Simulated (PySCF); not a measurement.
# C5H8O2: single-point calculation

The run: single-point calculation of C5H8O2 (methyl crotonate). Method and program: PBE/6-31G*, RKS (PySCF 2.14.0).

The geometry comes from this level: GFN2-xTB.

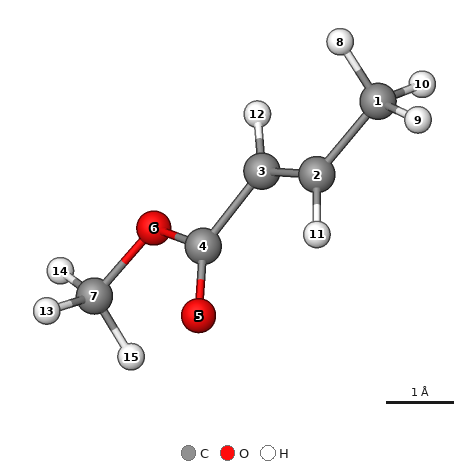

*The structure (ball-and-stick view, seen at a tilt; atoms are numbered from 1 in the order of the input).*

Bond lengths as drawn: C–C 1.33 to 1.49 Å, C–H 1.08 to 1.09 Å and C–O 1.21 to 1.42 Å.

## Input (job.py)
```python
from pyscf import gto, dft

mol = gto.M(
    atom='geometry.xyz',
    basis='6-31g*',
    charge=0,
    max_memory=1860,
    verbose=3,
)

mf = dft.RKS(mol, xc='pbe')
mf.grids.level = 5
mf.conv_tol = 1e-10
mf.kernel()
if not mf.converged:
    mf = mf.newton().run(mf.mo_coeff, mf.mo_occ)

e_tot = mf.e_tot
print(f'total energy: {e_tot:.8f} hartree')
```

## File geometry.xyz
```
15
C5H8O2
C     -2.715370     0.671880     1.082520
C     -1.421680     0.792410     0.353870
C     -0.485360    -0.153250     0.322220
C      0.769420     0.040450    -0.418330
O      1.074580     1.024370    -1.047730
O      1.563480    -1.040800    -0.310020
C      2.807510    -0.968170    -0.987710
H     -2.535440     0.541300     2.149130
H     -3.333590     1.552730     0.938710
H     -3.264070    -0.203440     0.737410
H     -1.229000     1.711300    -0.184370
H     -0.591470    -1.100200     0.829590
H      3.399050    -0.132690    -0.607070
H      3.313200    -1.911850    -0.799630
H      2.648730    -0.824040    -2.058590
```

Machine: 1 thread of Intel Xeon @ 2.50GHz (Skylake/Cascade Lake), 189 GiB of memory available, shared host.

Run as:
```bash
OMP_NUM_THREADS=1 python job.py
```

## Log
```
converged SCF energy = -345.354854279274
total energy: -345.35485428 hartree
```

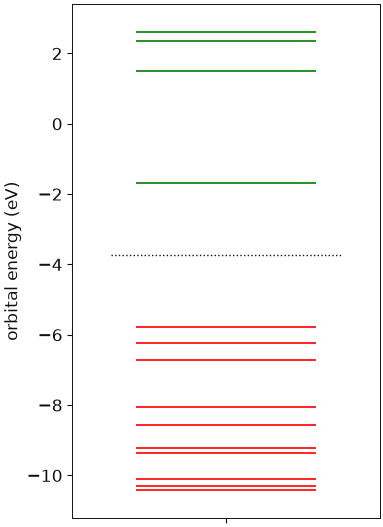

*Orbital energies near the frontier; the dotted line parts filled from empty levels, and levels within 0.02 eV of each other stand side by side.*

Highest filled −5.78 eV, lowest empty −1.70 eV, 4.08 eV apart.

## Results in brief

- outcome: converged
- total energy: −345.354854 hartree
- basis functions: 114
- HOMO: −5.78 eV
- LUMO: −1.70 eV
- dipole moment: 1.70 D
- wall time: 82 s
- peak memory: 0.64 GiB
